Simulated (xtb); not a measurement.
Geometry relaxation, with input and output: C$_{2}$H$_{6}$BGe (part 1 of 5)

The run: geometry relaxation of C$_{2}$H$_{6}$BGe, multiplicity 2, SMILES [BH2][GeH][CH]=C. Method and program: GFN2-xTB (xtb 6.7.1 later snapshot).

The input holds or restrains some coordinates. The geometry comes from this level: GFN2-xTB.

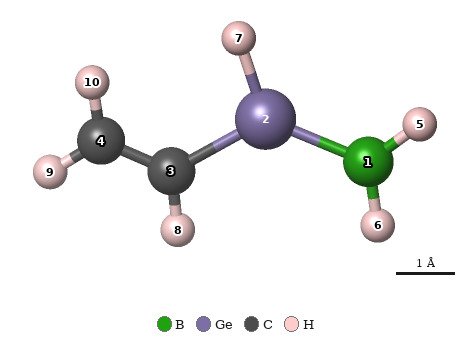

*The starting structure (ball-and-stick view, seen at a tilt; atoms are numbered from 1 in the order of the input). Sticks mark near contacts.*

Bond lengths as drawn: B–Ge 1.93 Å, B–H 1.17 Å, C–C 1.33 Å, C–Ge 1.94 Å, C–H 1.08 Å and Ge–H 1.54 Å.

### Input (mol.xyz)
```
10

B     -1.583980     1.726220    -0.869470
Ge    -0.148000     0.842010     0.078580
C      0.284210    -1.051550     0.075530
C      1.338030    -1.600520     0.675340
H     -1.702290     2.887500    -0.811430
H     -2.330510     1.073140    -1.490050
H      0.959080     1.476920     0.936860
H     -0.399460    -1.695670    -0.467460
H      1.543340    -2.660360     0.640870
H      2.039570    -0.997680     1.231240
```

### File xtb.inp
```
$constrain
   force constant=0.5
   dihedral: 3, 2, 1, 6, -57.0
$end
```

Run on 1 thread of Arm Neoverse V2, 128 GiB of memory available, shared host.

Launched with:
```bash
xtb --opt vtight -I xtb.inp --chrg 0 --uhf 1 -- mol.xyz > mol.out
```

### Output
```
* xtb version 6.7.1
   ID    Z sym.   atoms
    1    5 B      1
    2   32 Ge     2
    3    6 C      3, 4
    4    1 H      5-10
constraining angle 3 2 1 6 to  -57.0000000°, actual value:    3.0426267°

           -------------------------------------------------
          |                Calculation Setup                |
           -------------------------------------------------

          program call               : xtb --opt vtight -I xtb.inp --chrg 0 --uhf 1 -- mol.xyz
          coordinate file            : mol.xyz
          omp threads                :                     1

           -------------------------------------------------
          |                 G F N 2 - x T B                 |
           -------------------------------------------------

      * Hamiltonian:
        H0-scaling (s, p, d)           1.850000    2.230000    2.230000
        zeta-weighting                 0.500000
      * Dispersion:
        s8                             2.700000
        a1                             0.520000
        a2                             5.000000
        s9                             5.000000
      * Repulsion:
        kExp                           1.500000    1.000000
        rExp                           1.000000
      * Coulomb:
        alpha                          2.000000
        third order                    shell-resolved
        anisotropic                    true
        a3                             3.000000
        a5                             4.000000
        cn-shift                       1.200000
        cn-exp                         4.000000
        max-rad                        5.000000

          ...................................................
          :                      SETUP                      :
          :.................................................:
          :  # basis functions                  28          :
          :  # atomic orbitals                  27          :
          :  # shells                           15          :
          :  # electrons                        21          :
          :  max. iterations                   250          :
          :  Hamiltonian                  GFN2-xTB          :
          :  restarted?                      false          :
          :  GBSA solvation                  false          :
          :  PC potential                    false          :
          :  electronic temp.          300.0000000     K    :
          :  accuracy                    1.0000000          :
          :  -> integral cutoff          0.2500000E+02      :
          :  -> integral neglect         0.1000000E-07      :
          :  -> SCF convergence          0.1000000E-05 Eh   :
          :  -> wf. convergence          0.1000000E-03 e    :
          :  Broyden damping             0.4000000          :
          :  net charge                          0          :
          :  unpaired electrons                  1          :
          ...................................................

 iter      E             dE          RMSdq      gap      omega  full diag
   1     -9.8304265 -0.983043E+01  0.133E+01    3.73       0.0  T
   2     -8.4728467  0.135758E+01  0.142E+01    3.62       1.0  T
   3    -10.1611396 -0.168829E+01  0.807E+00    2.25       1.0  T
   4    -10.4693423 -0.308203E+00  0.487E+00    2.54       1.0  T
   5    -10.5408735 -0.715311E-01  0.204E+00    2.21       1.0  T
   6    -10.5169008  0.239727E-01  0.170E+00    2.08       1.0  T
   7    -10.5444403 -0.275395E-01  0.555E-01    2.04       1.0  T
   8    -10.5458781 -0.143779E-02  0.297E-01    2.09       1.0  T
   9    -10.5458919 -0.138007E-04  0.206E-01    2.06       1.0  T
  10    -10.5458843  0.762202E-05  0.180E-01    2.06       1.0  T
  11    -10.5460742 -0.189914E-03  0.569E-02    2.06       1.0  T
  12    -10.5460919 -0.176898E-04  0.267E-02    2.07       1.2  T
  13    -10.5460933 -0.142511E-05  0.669E-03    2.07       4.7  T
  14    -10.5460935 -0.223428E-06  0.201E-03    2.07      15.7  T
  15    -10.5460935 -0.241799E-07  0.619E-04    2.07      51.1  T
  16    -10.5460935 -0.190460E-08  0.188E-04    2.07     168.5  T

   *** convergence criteria satisfied after 16 iterations ***

         #    Occupation            Energy/Eh            Energy/eV
      -------------------------------------------------------------
         1        2.0000           -0.6193021             -16.8521
       ...           ...                  ...                  ...
         5        2.0000           -0.4794330             -13.0460
         6        2.0000           -0.4588844             -12.4869
         7        2.0000           -0.4276932             -11.6381
         8        2.0000           -0.4181260             -11.3778
         9        2.0000           -0.4088581             -11.1256
        10        2.0000           -0.3894570             -10.5977
        11        1.0000           -0.3093617              -8.4182 (HOMO)
        12                         -0.2333288              -6.3492 (LUMO)
        13                         -0.1719896              -4.6801
        14                         -0.1313283              -3.5736
        15                         -0.0737966              -2.0081
        16                          0.0266170               0.7243
       ...                                ...                  ...
        27                          1.1994837              32.6396
      -------------------------------------------------------------
                  HL-Gap            0.0760329 Eh            2.0690 eV
             Fermi-level           -0.3103773 Eh           -8.4458 eV

 SCC (total)                   0 d,  0 h,  0 min,  0.004 sec
 SCC setup                      ...        0 min,  0.000 sec (  1.596%)
 Dispersion                     ...        0 min,  0.000 sec (  0.911%)
 classical contributions        ...        0 min,  0.000 sec (  0.145%)
 integral evaluation            ...        0 min,  0.000 sec ( 11.188%)
 iterations                     ...        0 min,  0.002 sec ( 63.745%)
 molecular gradient             ...        0 min,  0.001 sec ( 20.686%)
 printout                       ...        0 min,  0.000 sec (  1.515%)

         :::::::::::::::::::::::::::::::::::::::::::::::::::::
         ::                     SUMMARY                     ::
         :::::::::::::::::::::::::::::::::::::::::::::::::::::
         :: total energy             -10.147091547095 Eh    ::
         :: gradient norm              0.555395848987 Eh/a0 ::
         :: HOMO-LUMO gap              2.068961200197 eV    ::
         ::.................................................::
         :: SCC energy               -10.546094956907 Eh    ::
         :: -> isotropic ES            0.017091019951 Eh    ::
         :: -> anisotropic ES          0.004243402769 Eh    ::
         :: -> anisotropic XC          0.006423334850 Eh    ::
         :: -> dispersion             -0.005167717428 Eh    ::
         :: repulsion energy           0.148681189279 Eh    ::
         :: add. restraining           0.250322220533 Eh    ::
         :: total charge               0.000000000000 e     ::
         :::::::::::::::::::::::::::::::::::::::::::::::::::::

      -----------------------------------------------------------
     |                   =====================                   |
     |                        A N C O P T                        |
     |                   =====================                   |
     |               Approximate Normal Coordinate               |
     |                Rational Function Optimizer                |
      -----------------------------------------------------------

          ...................................................
          :                      SETUP                      :
          :.................................................:
          :   optimization level         verytight          :
          :   max. optcycles                   200          :
          :   ANC micro-cycles                  20          :
          :   degrees of freedom                24          :
          :.................................................:
          :   RF solver                   davidson          :
          :   write xtbopt.log                true          :
          :   linear?                        false          :
          :   energy convergence         0.1000000E-06 Eh   :
          :   grad. convergence          0.2000000E-03 Eh/α :
          :   maximum RF displ.          1.0000000          :
          :   Hlow (freq-cutoff)         0.1000000E-01      :
          :   Hmax (freq-cutoff)         5.0000000          :
          :   S6 in model hess.         20.0000000          :
          ...................................................

generating ANC from exact Hessian ...
Using Lindh-Hessian (1995)
 Shifting diagonal of input Hessian by   0.10612386950529368
 Lowest  eigenvalues of input Hessian
    0.010000    0.039408    0.000000    0.000000    0.000000    0.000000
    0.000000    0.000000    0.106881    0.108252    0.113248    0.115842
    0.120962    0.131577    0.140237    0.158126    0.185237    0.195894
 Highest eigenvalues
    0.752240    0.930535    1.069630    1.091550    1.456834    1.914833

........................................................................
.............................. CYCLE    1 ..............................
........................................................................

 iter      E             dE          RMSdq      gap      omega  full diag
   1    -10.5460935 -0.105461E+02  0.412E-05    2.07       0.0  T
   2    -10.5460935  0.161133E-10  0.507E-05    2.07     623.8  T
   3    -10.5460935 -0.221849E-10  0.192E-05    2.07    1645.3  T
     SCC iter.                  ...        0 min,  0.001 sec
     gradient                   ...        0 min,  0.001 sec
 * total energy  :   -10.1470915 Eh     change       -0.3377494E-09 Eh
   gradient norm :     0.5553959 Eh/α   predicted     0.0000000E+00 (-100.00%)
   displ. norm   :     0.7629804 α      lambda       -0.3921385E+00
   maximum displ.:     0.4336042 α      in ANC's #2, #16, #18, ...

........................................................................
.............................. CYCLE    2 ..............................
........................................................................

 iter      E             dE          RMSdq      gap      omega  full diag
   1    -10.5244894 -0.105245E+02  0.245E+00    2.11       0.0  T
   2    -10.5246423 -0.152951E-03  0.151E+00    2.12       1.0  T
   3    -10.5234520  0.119030E-02  0.498E-01    2.09       1.0  T
   4    -10.5246710 -0.121895E-02  0.143E-01    2.10       1.0  T
   5    -10.5247376 -0.666356E-04  0.648E-02    2.11       1.0  T
   6    -10.5247485 -0.109167E-04  0.641E-02    2.10       1.0  T
   7    -10.5247723 -0.238054E-04  0.319E-02    2.10       1.0  T
   8    -10.5247751 -0.276538E-05  0.767E-03    2.11       4.1  T
   9    -10.5247754 -0.279250E-06  0.233E-03    2.11      13.6  T
  10    -10.5247754 -0.256998E-07  0.491E-04    2.11      64.4  T
  11    -10.5247754 -0.877634E-09  0.137E-04    2.11     231.1  T
     SCC iter.                  ...        0 min,  0.001 sec
     gradient                   ...        0 min,  0.001 sec
 * total energy  :   -10.3796569 Eh     change       -0.2325654E+00 Eh
   gradient norm :     0.0491025 Eh/α   predicted    -0.3102087E+00 (  33.39%)
   displ. norm   :     0.3594412 α      lambda       -0.7800496E-02
   maximum displ.:     0.2855927 α      in ANC's #1, #3, #2, ...

........................................................................
.............................. CYCLE    3 ..............................
........................................................................

 iter      E             dE          RMSdq      gap      omega  full diag
   1    -10.5275874 -0.105276E+02  0.239E+00    1.99       0.0  T
   2    -10.5246992  0.288814E-02  0.166E+00    1.96       1.0  T
   3    -10.4932706  0.314286E-01  0.169E+00    2.13       1.0  T
   4    -10.5288455 -0.355748E-01  0.300E-01    1.95       1.0  T
   5    -10.5289926 -0.147142E-03  0.466E-02    1.97       1.0  T
   6    -10.5289949 -0.231013E-05  0.293E-02    1.97       1.1  T
   7    -10.5289962 -0.127827E-05  0.119E-02    1.97       2.7  T
   8    -10.5289968 -0.574114E-06  0.580E-03    1.97       5.4  T
   9    -10.5289968 -0.184088E-07  0.175E-03    1.97      18.1  T
  10    -10.5289968 -0.341712E-08  0.569E-04    1.97      55.6  T
  11    -10.5289968 -0.467466E-09  0.101E-04    1.97     313.6  T
     SCC iter.                  ...        0 min,  0.001 sec
     gradient                   ...        0 min,  0.001 sec
 * total energy  :   -10.3835476 Eh     change       -0.3890659E-02 Eh
   gradient norm :     0.0330534 Eh/α   predicted    -0.4404151E-02 (  13.20%)
   displ. norm   :     0.5030077 α      lambda       -0.1136827E-01
   maximum displ.:     0.3070762 α      in ANC's #3, #1, #4, ...

........................................................................
.............................. CYCLE    4 ..............................
........................................................................

 iter      E             dE          RMSdq      gap      omega  full diag
   1    -10.5338768 -0.105339E+02  0.164E+00    1.90       0.0  T
   2    -10.5333080  0.568823E-03  0.104E+00    1.94       1.0  T
   3    -10.5154822  0.178258E-01  0.126E+00    1.90       1.0  T
   4    -10.5342373 -0.187551E-01  0.117E-01    1.93       1.0  T
   5    -10.5343049 -0.675628E-04  0.761E-02    1.92       1.0  T
   6    -10.5343179 -0.130590E-04  0.257E-02    1.92       1.2  T
   7    -10.5343173  0.668312E-06  0.121E-02    1.93       2.6  T
   8    -10.5343183 -0.104863E-05  0.614E-03    1.93       5.2  T
   9    -10.5343183 -0.265225E-07  0.134E-03    1.93      23.6  T
  10    -10.5343183 -0.177483E-08  0.508E-04    1.93      62.2  T
  11    -10.5343183 -0.727763E-09  0.130E-04    1.93     243.2  T
     SCC iter.                  ...        0 min,  0.001 sec
     gradient                   ...        0 min,  0.001 sec
 * total energy  :   -10.3873549 Eh     change       -0.3807330E-02 Eh
   gradient norm :     0.0464624 Eh/α   predicted    -0.7122315E-02 (  87.07%)
   displ. norm   :     0.1913380 α      lambda       -0.4912628E-02
   maximum displ.:     0.1115676 α      in ANC's #3, #2, #1, ...

........................................................................
.............................. CYCLE    5 ..............................
........................................................................

 iter      E             dE          RMSdq      gap      omega  full diag
   1    -10.5360991 -0.105361E+02  0.660E-01    1.88       0.0  T
   2    -10.5360611  0.379651E-04  0.407E-01    1.87       1.0  T
   3    -10.5342301  0.183108E-02  0.407E-01    1.91       1.0  T
   4    -10.5361210 -0.189095E-02  0.384E-02    1.88       1.0  T
   5    -10.5361219 -0.852320E-06  0.298E-02    1.88       1.1  T
   6    -10.5361261 -0.423773E-05  0.126E-02    1.88       2.5  T
   7    -10.5361267 -0.570674E-06  0.789E-03    1.88       4.0  T
   8    -10.5361269 -0.205130E-06  0.128E-03    1.88      24.8  T
   9    -10.5361269 -0.116836E-07  0.513E-04    1.88      61.7  T
  10    -10.5361269 -0.103664E-08  0.171E-04    1.88     184.6  T
     SCC iter.                  ...        0 min,  0.001 sec
     gradient                   ...        0 min,  0.001 sec
 * total energy  :   -10.3896796 Eh     change       -0.2324716E-02 Eh
   gradient norm :     0.0302527 Eh/α   predicted    -0.2546239E-02 (   9.53%)
   displ. norm   :     0.1523580 α      lambda       -0.1929842E-02
   maximum displ.:     0.1160230 α      in ANC's #3, #4, #1, ...

........................................................................
.............................. CYCLE    6 ..............................
........................................................................
```

The xtb run behind this (10 atoms in its input) took 0.1 s of wall time on one thread of Arm Neoverse V2. The machine was shared with other jobs, which can slow a run.
